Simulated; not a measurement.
# C2H5GeN: energies of removing a hydrogen in Python

A script is to give energies of removing a hydrogen; the system is C2H5GeN.

Computed with an electronic-structure code through its Python package. Level of theory: r2SCAN0/def2-TZVP.

**1. The structure**

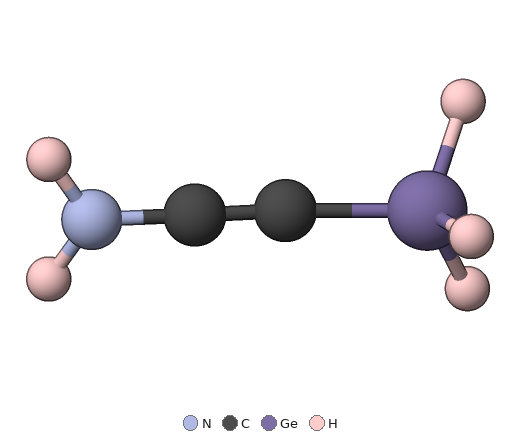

The starting structure, viewed from a chosen angle; nitrogen light blue, carbon dark grey, germanium purple, hydrogen pink.

No structure file is read: the coordinates are typed or built in the script.

**2. The script**

bde_c2h5gen.py reads:

```python
"""X-H bond energies and deprotonation of C2H5GeN without relaxation."""

import dft as az


def energy(molecule, charge=0, unpaired=0):
    calc = molecule.calculation().basis(gaussian="def2-TZVP").functional("R2SCAN0")
    if charge:
        calc = calc.charge(charge)
    if unpaired:
        calc = calc.spin("collinear", total=unpaired)
    report = calc.run().report
    if report["published_state_doubts"]:
        print("  doubts:", report["published_state_doubts"])
    return report["free_energy_ev"]

def without(molecule, index):
    rest = az.Crystal.molecule()
    for i, site in enumerate(molecule.cartesian_sites):
        if i != index:
            rest = rest.atom(site.symbol, site.position_ang)
    return rest


def main() -> None:
    geometry = (
        az.Crystal.molecule()
        .atom("N", (0.4952, 2.1315, -1.1225))
        .atom("C", (0.1887, 0.9519, -0.5022))
        .atom("C", (-0.0594, -0.096, 0.03))
        .atom("Ge", (-0.2967, -1.7401, 0.8969))
        .atom("H", (0.6272, 2.1972, -2.1796))
        .atom("H", (0.4578, 3.0754, -0.58))
        .atom("H", (-1.3656, -2.56, 0.0673))
        .atom("H", (0.9888, -2.535, 1.0174))
        .atom("H", (-0.9474, -1.4712, 2.3556))
    )

    whole = energy(geometry, 0)
    hydrogen = energy(az.Crystal.molecule().atom("H", (0, 0, 0)), 0, 1)
    print(f"E(molecule) = {whole:.5f} eV, E(H) = {hydrogen:.5f} eV")
    for index in [5, 8]:
        radical = energy(without(geometry, index), 0, 1)
        print(f"H{index}: homolysis {(radical + hydrogen - whole):.3f} eV")
        anion = energy(without(geometry, index), -1)
        print(f"H{index}: loss of a proton {(anion - whole):.3f} eV")


if __name__ == "__main__":
    main()
```

**3. What the engine is handed**

The engine receives this input (first run):

```yaml
crystal:
  periodic: [false, false, false]
  atoms:
    - { symbol: "N", position_ang: [0.4952, 2.1315, -1.1225] }
    - { symbol: C, position_ang: [0.1887, 0.9519, -0.5022] }
    - { symbol: C, position_ang: [-0.0594, -0.096, 0.03] }
    - { symbol: Ge, position_ang: [-0.2967, -1.7401, 0.8969] }
    - { symbol: H, position_ang: [0.6272, 2.1972, -2.1796] }
    - { symbol: H, position_ang: [0.4578, 3.0754, -0.58] }
    - { symbol: H, position_ang: [-1.3656, -2.56, 0.0673] }
    - { symbol: H, position_ang: [0.9888, -2.535, 1.0174] }
    - { symbol: H, position_ang: [-0.9474, -1.4712, 2.3556] }
basis:
  gaussian:
    orbitals: def2-TZVP
hamiltonian:
  xc: r2scan0
```

**4. Running it**

Started as:

```
$ python bde_c2h5gen.py
```

Log:

```text
E(molecule) = -60159.14720 eV, E(H) = -13.60215 eV
H5: homolysis 3.925 eV
H5: loss of a proton 15.854 eV
H8: homolysis 3.624 eV
H8: loss of a proton 16.467 eV
```

Run time: 34 s. Hardware: 1 thread of Intel Xeon 6975P-C (Granite Rapids), shared host; peak memory 0.54 GiB.

**5. What changed from run to run**

The engine's inputs for some of the other runs:

Run 3, against run 1:

```diff
@@ -9 +8,0 @@
-    - { symbol: H, position_ang: [0.4578, 3.0754, -0.58] }
@@ -17,0 +17,3 @@
+magnetization:
+  spin_polarized: true
+  initial_magnetization: 1.0
```

Run 4, against run 1:

```diff
@@ -9 +8,0 @@
-    - { symbol: H, position_ang: [0.4578, 3.0754, -0.58] }
@@ -17,0 +17 @@
+total_charge: -1.0
```

Run 5, against run 1:

```diff
@@ -12 +11,0 @@
-    - { symbol: H, position_ang: [-0.9474, -1.4712, 2.3556] }
@@ -17,0 +17,3 @@
+magnetization:
+  spin_polarized: true
+  initial_magnetization: 1.0
```

**6. What the script built**

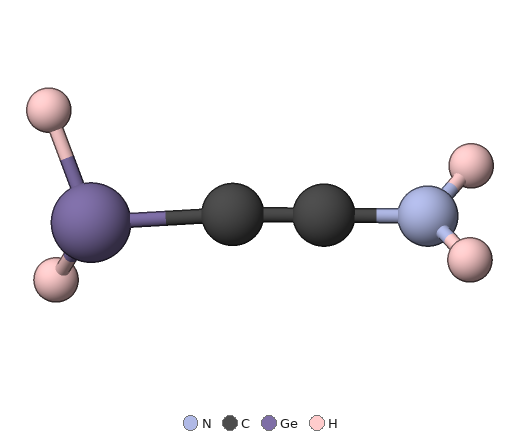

The system of run 6 as the script built it (8 atoms; nitrogen light blue, carbon dark grey, germanium purple, hydrogen pink).

Lines on the test bed's own set-up are left out of the output.

**7. The runs side by side**

One row for each of the 6 runs:

| run | system | unpaired or total moment | energy (eV) | <S²> | SCF cycles | CPU time (s) |
| --- | --- | --- | --- | --- | --- | --- |
| 1 | C2H5GeN | not set | -60159.1472 | 0.00 | 15 | 3.8 |
| 2 | H | 1 | -13.6022 | 0.75 | 8 | 0.13 |
| 3 | C2H4GeN | 1 | -60141.6204 | 0.80 | 30 | 12 |
| 4 | C2H4GeN, charge -1 | not set | -60143.2933 | 0.00 | 16 | 3.8 |
| 5 | C2H4GeN | 1 | -60141.9213 | 0.76 | 26 | 9.6 |
| 6 | C2H4GeN, charge -1 | not set | -60142.6805 | 0.00 | 17 | 4.1 |

Totals carry meaning only in balanced differences at one level of theory.

**8. Results**

```
                                              quantity                          value
weakest bond to hydrogen among those tried (homolysis)  H8 (counted from 0), 3.624 eV
            easiest loss of a proton among those tried                  H5, 15.854 eV
                                         runs compared                              6
```

What this shows: Atoms are numbered as in the script, from 0. The fragments aren't relaxed and zero-point energy is left out, so these aren't bond dissociation enthalpies. Losing a bare proton in the gas phase costs far more than homolysis, as charges must be parted. All 6 runs converged (8 to 30 cycles). Notes:
- The geometry is a force-field or estimated start, not a minimum of this method, and the basis set is short of its limit. All parts are taken at fixed geometry, without zero-point energy.
- Anions want diffuse functions, which this basis lacks.
